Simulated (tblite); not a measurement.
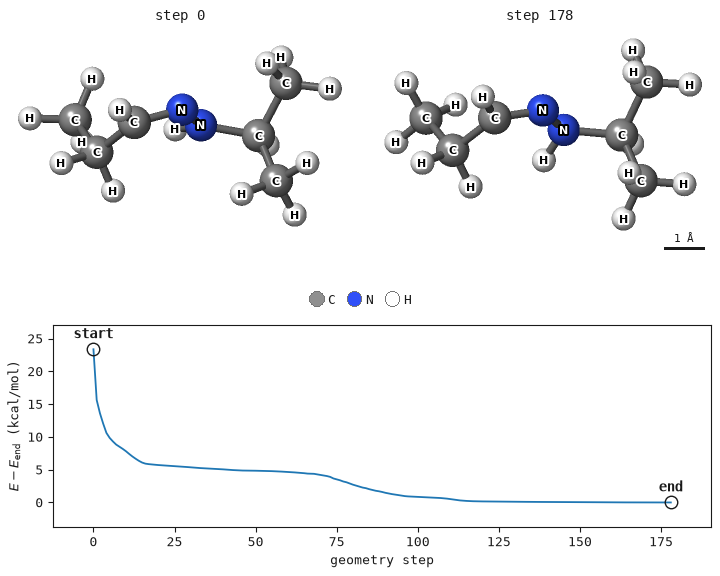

First and last geometry of a relaxation of C$_{6}$H$_{14}$N$_{2}$, with the history of the run. Style: ball-and-stick. Shown at a tilt.

Computed with tblite, GFN2-xTB geometry optimisation, gas phase. 

> Read the history and describe the run.

It converged. The atom that moves furthest after the best rigid fit is an H atom (1.22 Å). By element the largest moves are H 1.22 Å, C 0.23 Å, N 0.20 Å. Some distances before and after: N–N 1.392 → 1.339 Å, C–H 1.135 → 1.088 Å, C–C 1.486 → 1.531 Å, H–N 1.061 → 1.020 Å. Bond angles that change, for instance: C–N–H 120.8° → 114.3°, C–C–H 104.9° → 110.0°, H–C–H 113.3° → 108.2°. Among other motions, groups turn about C–C by about 60°, C–C by about 55°. Over 178 geometry steps the energy falls by 23.4 kcal/mol. Cost: 1.2 s on 1 thread of Arm Neoverse V1 (shared host).

```json
{"step": "0", "E − E(0), kcal/mol": "0.00"}
{"step": "1", "E − E(0), kcal/mol": "-7.74"}
{"step": "2", "E − E(0), kcal/mol": "-9.76"}
{"step": "3", "E − E(0), kcal/mol": "-11.34"}
{"step": "4", "E − E(0), kcal/mol": "-12.76"}
{"step": "5", "E − E(0), kcal/mol": "-13.52"}
{"step": "6", "E − E(0), kcal/mol": "-14.06"}
{"step": "7", "E − E(0), kcal/mol": "-14.54"}
{"step": "8", "E − E(0), kcal/mol": "-14.86"}
{"step": "9", "E − E(0), kcal/mol": "-15.19"}
{"step": "10", "E − E(0), kcal/mol": "-15.55"}
{"step": "19", "E − E(0), kcal/mol": "-17.62"}
{"step": "28", "E − E(0), kcal/mol": "-17.93"}
{"step": "37", "E − E(0), kcal/mol": "-18.23"}
{"step": "45", "E − E(0), kcal/mol": "-18.48"}
{"step": "54", "E − E(0), kcal/mol": "-18.57"}
{"step": "63", "E − E(0), kcal/mol": "-18.82"}
{"step": "72", "E − E(0), kcal/mol": "-19.34"}
{"step": "81", "E − E(0), kcal/mol": "-20.81"}
{"step": "90", "E − E(0), kcal/mol": "-21.90"}
{"step": "98", "E − E(0), kcal/mol": "-22.47"}
{"step": "107", "E − E(0), kcal/mol": "-22.69"}
{"step": "116", "E − E(0), kcal/mol": "-23.16"}
{"step": "125", "E − E(0), kcal/mol": "-23.23"}
{"step": "134", "E − E(0), kcal/mol": "-23.28"}
{"step": "143", "E − E(0), kcal/mol": "-23.30"}
{"step": "151", "E − E(0), kcal/mol": "-23.31"}
{"step": "160", "E − E(0), kcal/mol": "-23.35"}
{"step": "169", "E − E(0), kcal/mol": "-23.36"}
{"step": "178", "E − E(0), kcal/mol": "-23.37"}
```
